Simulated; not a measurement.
**Nudged elastic band of GeH₅SCl**

System: GeH₅SCl.
Method: RHF/def2-SVP.

It belongs to a series of runs on one base structure; here: band between the two ends.

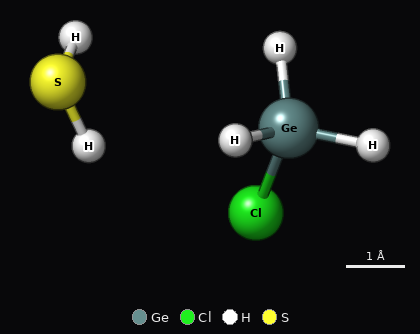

Fig. 1: The starting structure (ball-and-stick view, seen at a tilt). Sticks mark near contacts. Bond lengths as drawn: Cl–Ge 2.18 Å, Ge–H 1.52 to 1.53 Å and H–S 1.33 Å.

Key numbers

- outcome: converged
- highest image above the start: 2.124 eV
- highest image above the end: 1.758 eV
- hardware: 1 thread of Arm Neoverse V1, 24 GiB of memory available, shared host
- wall time: 5.1 min
- peak memory: 0.2 GiB

Remarks

Whether the highest image is a saddle point, and of what order, was not checked.

The input
```yaml
crystal:
  periodic: [false, false, false]
  atoms:
    - { symbol: Ge, position_ang: [0.54023, 0.069154, -0.141285] }
    - { symbol: Cl, position_ang: [0.464417, -0.203104, 2.021488] }
    - { symbol: H, position_ang: [2.01905, 0.055164, -0.523575] }
    - { symbol: H, position_ang: [-0.105197, 1.412535, -0.45523] }
    - { symbol: H, position_ang: [-0.206586, -1.099101, -0.77354] }
    - { symbol: S, position_ang: [-3.503064, 0.078034, 0.93295] }
    - { symbol: H, position_ang: [-3.629702, -1.250416, 0.899585] }
    - { symbol: H, position_ang: [-2.629247, 0.064935, 1.941509] }
basis:
  gaussian: { orbitals: def2-SVP }
hamiltonian:
  xc: hf
neb:
  order_check: false
  images: 5
  f_tol: 0.05
  max_iterations: 60
  final_atoms:
    - { symbol: Ge, position_ang: [-0.42010675, -0.05456619, -0.62781017] }
    - { symbol: Cl, position_ang: [-0.33328595, 0.56304902, 3.58090318] }
    - { symbol: H, position_ang: [0.57239719, -0.92049442, 0.14757632] }
    - { symbol: H, position_ang: [-0.0403038, 1.42313755, -0.57122363] }
    - { symbol: H, position_ang: [-0.527144, -0.53830045, -2.07626825] }
    - { symbol: S, position_ang: [-2.44894998, -0.16639541, 0.34795925] }
    - { symbol: H, position_ang: [-2.55869288, -1.49792934, 0.32590799] }
    - { symbol: H, position_ang: [-1.29401283, 0.31870025, 2.77485731] }
  initial_path:
    images:
      - { positions_ang: [[0.54023, 0.069154, -0.141285], [0.464417, -0.203104, 2.021488], [2.01905, 0.055164, -0.523575], [-0.105197, 1.412535, -0.45523], [-0.206586, -1.099101, -0.77354], [-3.503064, 0.078034, 0.93295], [-3.629702, -1.250416, 0.899585], [-2.629247, 0.064935, 1.941509]] }
      - { positions_ang: [[0.36062908, 0.04977491, -0.09245758], [0.3058923, -0.13810609, 2.20602376], [1.83452849, 0.0458163, -0.51696138], [-0.31568734, 1.36617483, -0.47190053], [-0.37617497, -1.15139614, -0.6903477], [-3.14280774, 0.04693268, 0.88772166], [-3.47534358, -1.12976398, 0.5980866], [-2.24113524, 0.03776848, 1.98173717]] }
      - { positions_ang: [[0.18102816, 0.03039583, -0.04363016], [0.1473676, -0.07310818, 2.39055951], [1.65000697, 0.03646861, -0.51034776], [-0.52617768, 1.31981466, -0.48857106], [-0.54576394, -1.20369128, -0.60715541], [-2.78255148, 0.01583137, 0.84249333], [-3.32098517, -1.00911195, 0.2965882], [-1.85302347, 0.01060196, 2.02196534]] }
      - { positions_ang: [[0.00142723, 0.01101674, 0.00519726], [-0.01115709, -0.00811027, 2.57509527], [1.46548546, 0.02712091, -0.50373414], [-0.73666802, 1.27345449, -0.50524158], [-0.7153529, -1.25598642, -0.52396311], [-2.42229522, -0.01526995, 0.79726499], [-3.16662675, -0.88845993, -0.0049102], [-1.46491171, -0.01656457, 2.06219351]] }
      - { positions_ang: [[-0.1390841, -0.01084424, -0.20580522], [-0.11853338, 0.18227616, 2.91036458], [1.16778937, -0.28875087, -0.28663065], [-0.50454661, 1.32334884, -0.5272356], [-0.6526166, -1.01675777, -1.04139816], [-2.43118014, -0.06564511, 0.64749641], [-2.96398213, -1.0916164, 0.10536253], [-1.40794542, 0.09519037, 2.29974811]] }
      - { positions_ang: [[-0.27959543, -0.03270521, -0.41680769], [-0.22590966, 0.37266259, 3.24563388], [0.87009328, -0.60462264, -0.06952717], [-0.27242521, 1.3732432, -0.54922961], [-0.5898803, -0.77752911, -1.5588332], [-2.44006506, -0.11602026, 0.49772783], [-2.7613375, -1.29477287, 0.21563526], [-1.35097912, 0.20694531, 2.53730271]] }
      - { positions_ang: [[-0.42010675, -0.05456619, -0.62781017], [-0.33328595, 0.56304902, 3.58090318], [0.57239719, -0.92049442, 0.14757632], [-0.0403038, 1.42313755, -0.57122363], [-0.527144, -0.53830045, -2.07626825], [-2.44894998, -0.16639541, 0.34795925], [-2.55869288, -1.49792934, 0.32590799], [-1.29401283, 0.31870025, 2.77485731]] }
```

Run as:
```bash
dft run input.yaml --threads 1 --pin off --max-ram 2048MiB --backend cpu --events-out ev --progress --plain --runs-dir out
```

Log
```
Engine: dft, aarch64-unknown-linux-gnu
Functional definition: HF
  exchange = exact_x
  correlation = 0
966 factors; integrals over basis functions are off by at most 3.1e-4 eV
mean field evaluation 1: about -79858.9253 eV, gradient 1.8e1 eV
mean field evaluation 2: about -79858.9565 eV, gradient 1.8e1 eV
mean field evaluation 4: about -79860.1902 eV, gradient 2.4e0 eV
mean field evaluation 8: about -79860.2076 eV, gradient 5.4e-5 eV
mean field -79860.20755411 eV, -2934.8084964207 hartree, gradient 1.0e-5 eV, S^2 0.000000; 0 other end points of the search recorded, 0 dependent functions left out
the calculation of the forces begins
reference -79860.20755411 eV, -2934.8084964207 hartree; 35, 35 occupied and 58, 58 virtual orbitals, 966 factors
970 factors; integrals over basis functions are off by at most 5.2e-4 eV
mean field evaluation 16: about -79859.8400 eV, gradient 6.2e-1 eV
mean field -79859.84179390 eV, -2934.7950549809 hartree, gradient 1.1e-5 eV, S^2 0.000000; 0 other end points of the search recorded, 0 dependent functions left out
[... from here on the field's lines of each further geometry are left out, up to the last ...]
NEB iter   1: max|band force component| = 5.791e0 eV/Å  barrier→ = 4.4206 eV  barrier← = 4.0548 eV  Δτ_max = 0.2000 Å  (220 SCF iters)
NEB iter   2: max|band force component| = 1.743e0 eV/Å  barrier→ = 3.0807 eV  barrier← = 2.7150 eV  Δτ_max = 0.2000 Å  (158 SCF iters)
NEB iter   3: max|band force component| = 1.034e0 eV/Å  barrier→ = 2.7647 eV  barrier← = 2.3989 eV  Δτ_max = 0.2000 Å  (161 SCF iters)
NEB iter   4: max|band force component| = 1.056e0 eV/Å  barrier→ = 2.6615 eV  barrier← = 2.2958 eV  Δτ_max = 0.1004 Å  (159 SCF iters)
NEB iter   5: max|band force component| = 8.657e-1 eV/Å  barrier→ = 2.5876 eV  barrier← = 2.2218 eV  Δτ_max = 0.1015 Å  (163 SCF iters)
NEB iter   6: max|band force component| = 4.562e-1 eV/Å  barrier→ = 2.4991 eV  barrier← = 2.1333 eV  CI = image 3  Δτ_max = 0.1007 Å  (162 SCF iters)
NEB iter   7: max|band force component| = 2.860e-1 eV/Å  barrier→ = 2.4781 eV  barrier← = 2.1124 eV  CI = image 3  Δτ_max = 0.1008 Å  (162 SCF iters)
NEB iter   8: max|band force component| = 3.598e-1 eV/Å  barrier→ = 2.4559 eV  barrier← = 2.0901 eV  CI = image 3  Δτ_max = 0.0502 Å  (163 SCF iters)
NEB iter   9: max|band force component| = 1.814e-1 eV/Å  barrier→ = 2.4400 eV  barrier← = 2.0743 eV  CI = image 3  Δτ_max = 0.1007 Å  (165 SCF iters)
NEB iter  10: max|band force component| = 1.536e-1 eV/Å  barrier→ = 2.4284 eV  barrier← = 2.0626 eV  CI = image 3  Δτ_max = 0.0710 Å  (165 SCF iters)
NEB iter  11: max|band force component| = 9.068e-2 eV/Å  barrier→ = 2.4216 eV  barrier← = 2.0559 eV  CI = image 3  Δτ_max = 0.0988 Å  (162 SCF iters)
NEB iter  12: max|band force component| = 1.629e-1 eV/Å  barrier→ = 2.4112 eV  barrier← = 2.0454 eV  CI = image 3  Δτ_max = 0.0491 Å  (163 SCF iters)
NEB iter  13: max|band force component| = 1.727e-1 eV/Å  barrier→ = 2.4011 eV  barrier← = 2.0353 eV  CI = image 3  Δτ_max = 0.0246 Å  (166 SCF iters)
NEB iter  14: max|band force component| = 1.762e-1 eV/Å  barrier→ = 2.3955 eV  barrier← = 2.0298 eV  CI = image 3  Δτ_max = 0.0246 Å  (169 SCF iters)
NEB iter  15: max|band force component| = 1.716e-1 eV/Å  barrier→ = 2.3902 eV  barrier← = 2.0244 eV  CI = image 3  Δτ_max = 0.0492 Å  (160 SCF iters)
NEB iter  16: max|band force component| = 1.844e-1 eV/Å  barrier→ = 2.3747 eV  barrier← = 2.0090 eV  CI = image 3  Δτ_max = 0.0492 Å  (160 SCF iters)
NEB iter  17: max|band force component| = 1.949e-1 eV/Å  barrier→ = 2.3588 eV  barrier← = 1.9930 eV  CI = image 3  Δτ_max = 0.0983 Å  (167 SCF iters)
NEB iter  18: max|band force component| = 2.119e-1 eV/Å  barrier→ = 2.3244 eV  barrier← = 1.9586 eV  CI = image 3  Δτ_max = 0.0985 Å  (160 SCF iters)
NEB iter  19: max|band force component| = 2.502e-1 eV/Å  barrier→ = 2.2868 eV  barrier← = 1.9211 eV  CI = image 3  Δτ_max = 0.0982 Å  (162 SCF iters)
NEB iter  20: max|band force component| = 2.252e-1 eV/Å  barrier→ = 2.2521 eV  barrier← = 1.8863 eV  CI = image 3  Δτ_max = 0.1975 Å  (159 SCF iters)
NEB iter  21: max|band force component| = 4.545e-1 eV/Å  barrier→ = 2.1918 eV  barrier← = 1.8260 eV  CI = image 3  Δτ_max = 0.0988 Å  (161 SCF iters)
NEB iter  22: max|band force component| = 2.634e-1 eV/Å  barrier→ = 2.1605 eV  barrier← = 1.7947 eV  CI = image 3  Δτ_max = 0.0987 Å  (151 SCF iters)
NEB iter  23: max|band force component| = 2.609e-1 eV/Å  barrier→ = 2.1434 eV  barrier← = 1.7777 eV  CI = image 3  Δτ_max = 0.0978 Å  (151 SCF iters)
NEB iter  24: max|band force component| = 2.250e-1 eV/Å  barrier→ = 2.1337 eV  barrier← = 1.7680 eV  CI = image 3  Δτ_max = 0.0972 Å  (164 SCF iters)
NEB iter  25: max|band force component| = 1.554e-1 eV/Å  barrier→ = 2.1285 eV  barrier← = 1.7628 eV  CI = image 3  Δτ_max = 0.0972 Å  (163 SCF iters)
NEB iter  26: max|band force component| = 1.052e-1 eV/Å  barrier→ = 2.1262 eV  barrier← = 1.7605 eV  CI = image 3  Δτ_max = 0.0513 Å  (167 SCF iters)
NEB iter  27: max|band force component| = 7.777e-2 eV/Å  barrier→ = 2.1251 eV  barrier← = 1.7594 eV  CI = image 3  Δτ_max = 0.0432 Å  (162 SCF iters)
NEB iter  28: max|band force component| = 9.616e-2 eV/Å  barrier→ = 2.1247 eV  barrier← = 1.7590 eV  CI = image 3  Δτ_max = 0.0216 Å  (168 SCF iters)
NEB iter  29: max|band force component| = 7.365e-2 eV/Å  barrier→ = 2.1242 eV  barrier← = 1.7584 eV  CI = image 3  Δτ_max = 0.0216 Å  (164 SCF iters)
NEB iter  30: max|band force component| = 5.723e-2 eV/Å  barrier→ = 2.1241 eV  barrier← = 1.7584 eV  CI = image 3  Δτ_max = 0.0125 Å  (143 SCF iters)
the calculation of the forces begins
reference -79859.78782642 eV, -2934.7930717124 hartree; 35, 35 occupied and 58, 58 virtual orbitals, 969 factors
966 factors; integrals over basis functions are off by at most 5.5e-4 eV
mean field evaluation 1184: about -79856.2179 eV, gradient 2.2e1 eV
mean field -79858.08354636 eV, -2934.7304405756 hartree, gradient 1.4e-5 eV, S^2 0.000000; 1 other end points of the search recorded, 0 dependent functions left out
the calculation of the forces begins
reference -79858.08354636 eV, -2934.7304405756 hartree; 35, 35 occupied and 58, 58 virtual orbitals, 966 factors
NEB iter  31: max|band force component| = 2.643e-2 eV/Å  barrier→ = 2.1240 eV  barrier← = 1.7582 eV  CI = image 3  Δτ_max = 0.0000 Å  (305 SCF iters)
```

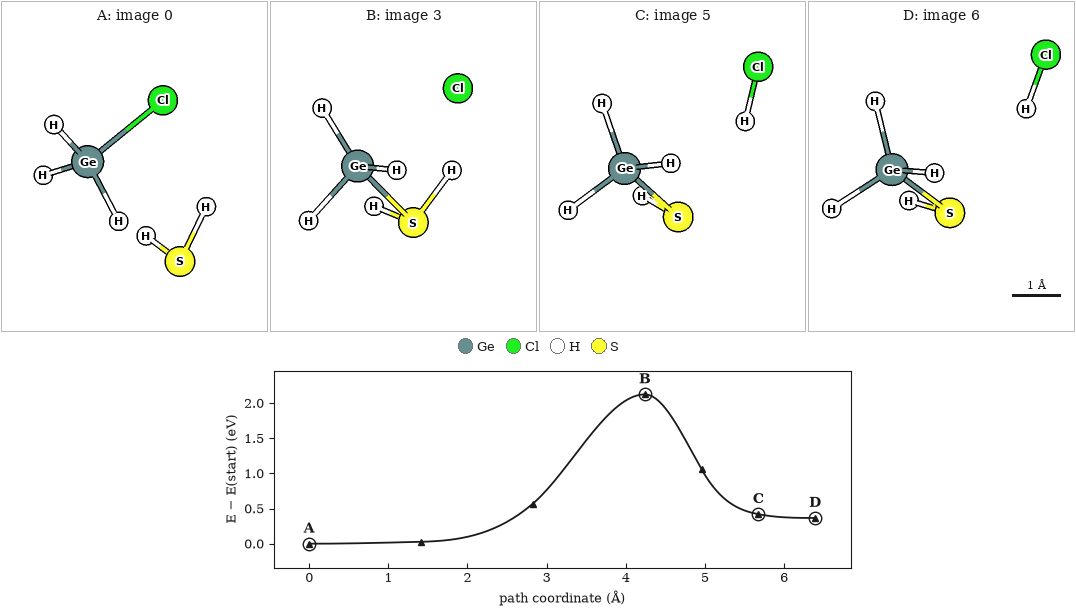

Fig. 2: Images of the last band (counted from 0; ball-and-stick, seen at a tilt) above the energy along the path; the line is a cubic interpolation that uses the forces. The highest image is number 3, 2.124 eV above the start and 1.758 eV above the end (the climbing image); the end lies 0.366 eV above the start. The path is 6.39 Å long. The band converged in 31 iterations.

```
Total energy: -79858.08354636 eV, -2934.7304405756 hartree
Atom 0 at    -0.245528     0.057335    -0.271023 Å, force     0.000875    -0.011325    -0.011766 eV/Å
Atom 1 at     0.022183     0.737940     2.419925 Å, force    -0.008907     0.001708     0.002487 eV/Å
Atom 2 at     0.768450    -0.970629     0.179639 Å, force    -0.003869     0.002675    -0.000960 eV/Å
Atom 3 at     0.018529     1.536721    -0.430848 Å, force    -0.000830     0.000174     0.001437 eV/Å
Atom 4 at    -0.814362    -0.452958    -1.621443 Å, force     0.003474     0.004107     0.008093 eV/Å
Atom 5 at    -2.487191    -0.269017     0.756595 Å, force     0.007846    -0.002729     0.026130 eV/Å
Atom 6 at    -2.414136    -1.594118     0.921959 Å, force    -0.003619    -0.000710    -0.011089 eV/Å
Atom 7 at    -1.898044     0.081928     1.947098 Å, force     0.005030     0.006100    -0.014333 eV/Å
Dipole moment:    -0.659082    -0.606288    -0.868502 e Å
this run last wrote the band of iteration 31 to [file]
```

The last band as extended XYZ (Å, eV, eV/Å)
```
8
Properties=species:S:1:pos:R:3:forces:R:3 image=0 energy=-79860.20755
Ge    0.5402    0.0692   -0.1413    0.0206  -0.0038  -0.0083
Cl    0.4644   -0.2031    2.0215   -0.0050  -0.0010   0.0022
H     2.0191    0.0552   -0.5236   -0.0136   0.0017   0.0014
H    -0.1052    1.4125   -0.4552   -0.0025   0.0008   0.0019
H    -0.2066   -1.0991   -0.7735   -0.0010   0.0016   0.0029
S    -3.5031    0.0780    0.9329    0.0048  -0.0121   0.0062
H    -3.6297   -1.2504    0.8996    0.0010   0.0112   0.0006
H    -2.6292    0.0649    1.9415   -0.0043   0.0015  -0.0070
8
Properties=species:S:1:pos:R:3:forces:R:3 image=1 energy=-79860.18058
Ge    0.5173    0.2027   -0.1727    0.0100  -0.0014  -0.0043
Cl    0.2848    0.1280    1.9950    0.0079  -0.0066  -0.0004
H     1.8379   -0.4918   -0.4896    0.0161   0.0125  -0.0090
H     0.5416    1.6752   -0.5670   -0.0007   0.0016  -0.0020
H    -0.6658   -0.5339   -0.7868    0.0087  -0.0075   0.0081
S    -3.6601   -0.3220    1.0629   -0.0154   0.0014   0.0028
H    -3.2068   -1.5717    0.9460   -0.0172  -0.0004   0.0043
H    -2.6990    0.0407    1.9140   -0.0094   0.0006   0.0006
8
Properties=species:S:1:pos:R:3:forces:R:3 image=2 energy=-79859.63591
Ge    0.1622    0.2064   -0.1436    0.3252   0.1073   0.1020
Cl    0.0073    0.5506    2.0490   -0.0077  -0.0969  -0.3377
H     1.2535   -0.8460   -0.1264    0.4016   0.0985  -0.2409
H     0.4558    1.6189   -0.6090    0.3465   0.0483  -0.1920
H    -0.9586   -0.3428   -1.0259   -0.1227   0.0429   0.4975
S    -3.1334   -0.4330    0.9668   -0.5330  -0.1447   0.1894
H    -2.5352   -1.6231    0.8741   -0.0912  -0.0167   0.0026
H    -2.3018   -0.0037    1.9169   -0.3187  -0.0388  -0.0209
8
Properties=species:S:1:pos:R:3:forces:R:3 image=3 energy=-79858.08355
Ge   -0.2455    0.0573   -0.2710    0.0009  -0.0113  -0.0118
Cl    0.0222    0.7379    2.4199   -0.0089   0.0017   0.0025
H     0.7684   -0.9706    0.1796   -0.0039   0.0027  -0.0010
H     0.0185    1.5367   -0.4308   -0.0008   0.0002   0.0014
H    -0.8144   -0.4530   -1.6214    0.0035   0.0041   0.0081
S    -2.4872   -0.2690    0.7566    0.0078  -0.0027   0.0261
H    -2.4141   -1.5941    0.9220   -0.0036  -0.0007  -0.0111
H    -1.8980    0.0819    1.9471    0.0050   0.0061  -0.0143
8
Properties=species:S:1:pos:R:3:forces:R:3 image=4 energy=-79859.15145
Ge   -0.3780   -0.0140   -0.3766   -0.4650  -0.2141  -0.3857
Cl   -0.2297    0.6349    2.6381   -0.8122  -0.0940   0.6164
H     0.6655   -0.9794    0.1925   -0.2495   0.1252   0.0470
H     0.0303    1.4612   -0.3516   -0.1704  -0.2125   0.1018
H    -0.7402   -0.4306   -1.7858    0.1982  -0.0684  -0.5048
S    -2.4994   -0.2493    0.5714   -0.0242  -0.0968  -0.5213
H    -2.4447   -1.5591    0.8333    0.0739  -0.0167  -0.1241
H    -1.4539    0.2634    2.1805    1.4492   0.5773   0.7708
8
Properties=species:S:1:pos:R:3:forces:R:3 image=5 energy=-79859.78783
Ge   -0.4451   -0.0553   -0.5219   -0.0378  -0.0175  -0.0590
Cl   -0.2249    0.6060    3.1146    0.0110   0.0253   0.1512
H     0.4998   -1.0300    0.1783   -0.0478  -0.0010  -0.0068
H    -0.0118    1.3949   -0.3237   -0.0446  -0.0226  -0.0177
H    -0.5616   -0.3908   -2.0064    0.0457  -0.0141  -0.0769
S    -2.5121   -0.2182    0.3917    0.0018  -0.0064  -0.0459
H    -2.4909   -1.5375    0.6006    0.0062  -0.0110  -0.0495
H    -1.3034    0.3582    2.4687    0.0655   0.0473   0.1047
8
Properties=species:S:1:pos:R:3:forces:R:3 image=6 energy=-79859.84179
Ge   -0.4201   -0.0546   -0.6278   -0.0071   0.0020  -0.0211
Cl   -0.3333    0.5630    3.5809   -0.0259  -0.0054  -0.0189
H     0.5724   -0.9205    0.1476   -0.0060   0.0045  -0.0004
H    -0.0403    1.4231   -0.5712   -0.0020  -0.0132  -0.0003
H    -0.5271   -0.5383   -2.0763    0.0072   0.0067   0.0156
S    -2.4489   -0.1664    0.3480    0.0093  -0.0010   0.0017
H    -2.5587   -1.4979    0.3259   -0.0002   0.0028   0.0028
H    -1.2940    0.3187    2.7749    0.0247   0.0036   0.0206
```
